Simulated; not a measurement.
# CH$_{3}$F$_{3}$Si (SMILES FC[SiH](F)F): what the fields show

Input file:

```
basis:
  gaussian: {orbitals: def2-TZVPD}
crystal:
  periodic: [false, false, false]
  atoms:
    - {symbol: C, position_ang: [-0.942693, 0.064072, -1.924079]}
    - {symbol: F, position_ang: [-0.883810, -1.325052, -1.917606]}
    - {symbol: F, position_ang: [-0.443063, 0.397806, 0.872600]}
    - {symbol: F, position_ang: [0.253809, 2.329828, -0.730321]}
    - {symbol: Si, position_ang: [0.194865, 0.719380, -0.576869]}
    - {symbol: H, position_ang: [-1.985656, 0.389639, -1.756748]}
    - {symbol: H, position_ang: [-0.636294, 0.438329, -2.918410]}
    - {symbol: H, position_ang: [1.562015, 0.165851, -0.626619]}
hamiltonian: {xc: pbe0}
output: {forces: true, orbitals: {seedname: orbitals}}
```

Launched as:

```sh
dft run input.yaml --threads 1 --pin off --max-ram 2610MiB --events-out events.jsonl --progress --plain --runs-dir runs
```

Geometry: B3LYP-D3(BJ)/def2-SVP.

The calculation used isolated molecule in a Gaussian basis; Kohn-Sham density functional theory, functional PBE0.

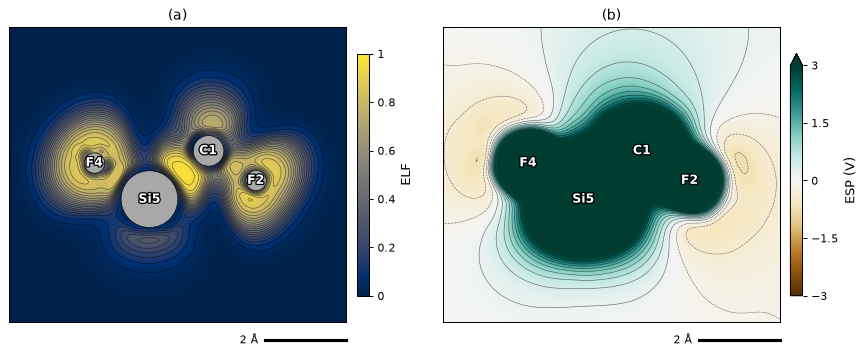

Figure 1. (a) ELF; (b) electrostatic potential on the plane of atoms C1, Si5 and F4. Grey discs cover the atomic cores in the ELF map.

Q: What do the fields say about this system?

A: The section cuts through C, F and Si sites.
C–F (1.39 Å): the ELF peaks at about 0.80 between the atoms: a polar covalent bond.
Si–F (1.62 Å): the ELF peaks at about 0.85 in the valence shell of F, 0.7 Å from its nucleus, and is about 0.50 at the midpoint.
C–Si (1.88 Å): the ELF peaks at about 1 between the atoms: a shared electron pair.
The ELF also peaks beside F2 and F4, away from the bonds: lone-pair regions.
In this plane, outside the dense part of the molecule, the potential is most negative (−0.8 V) near F2.

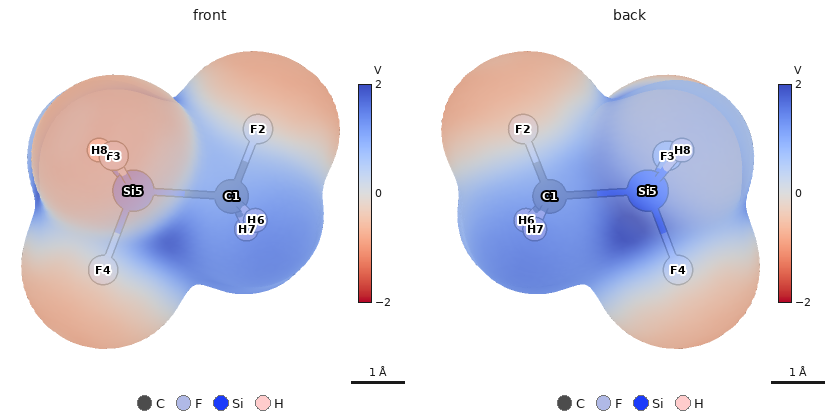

Figure 2. The electrostatic potential painted on the density surface at 0.002 e/bohr³, seen from the front and from behind; the colour scale runs from red (negative) to blue (positive).

Q: Which sites attract a positive test charge, and which a negative one?

A: A positive charge is drawn to the negative regions and a negative charge to the positive ones. The most negative region (about −0.7 V, or −16 kcal/mol for a unit charge) lies over F2 and F3, the most positive (about +1.9 V, or +44 kcal/mol for a unit charge) over Si5.

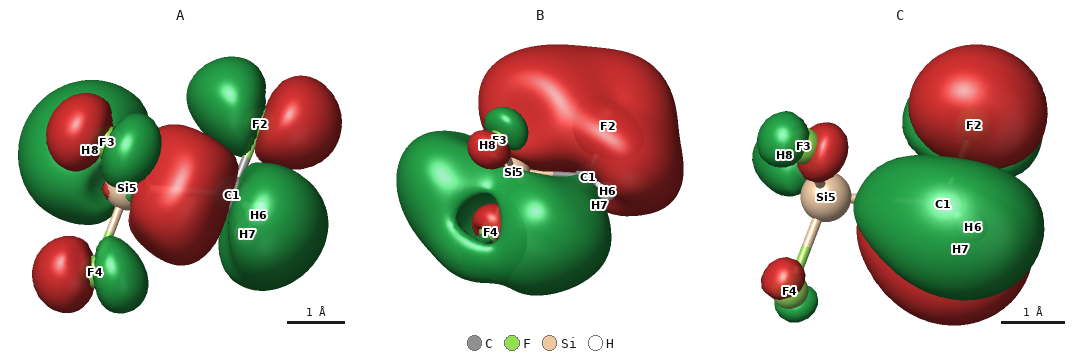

Figure 3. Three frontier orbitals at ±0.05 Å⁻³ᐟ² (green and red are the two phases), in no order.

Q: Order the three orbitals by energy and name them.

A: C is the HOMO−1 (−10.49 eV). Its weight (Hirshfeld) is mainly on F2 (about 50 %), C1 (about 25 %), H7 (about 10 %) and H6 (about 10 %). A is the HOMO (−9.24 eV). By Hirshfeld shares it lies mainly on C1 (about 30 %), F2 (about 25 %), Si5 (about 20 %) and H8 (about 10 %). B is the LUMO (−0.27 eV). It lies mainly on Si5 (about 45 %), C1 (about 15 %), F2 (about 10 %), F4 (about 10 %) and H8 (about 5 %).

Q: What is the HOMO–LUMO gap?

A: 8.97 eV between the orbital energies.

Timing: the run behind this (8 atoms in its input) took 6.9 s of wall time on one thread of Intel Xeon 6975P-C (Granite Rapids). The host was shared, so the time is rough. The program was a development build.
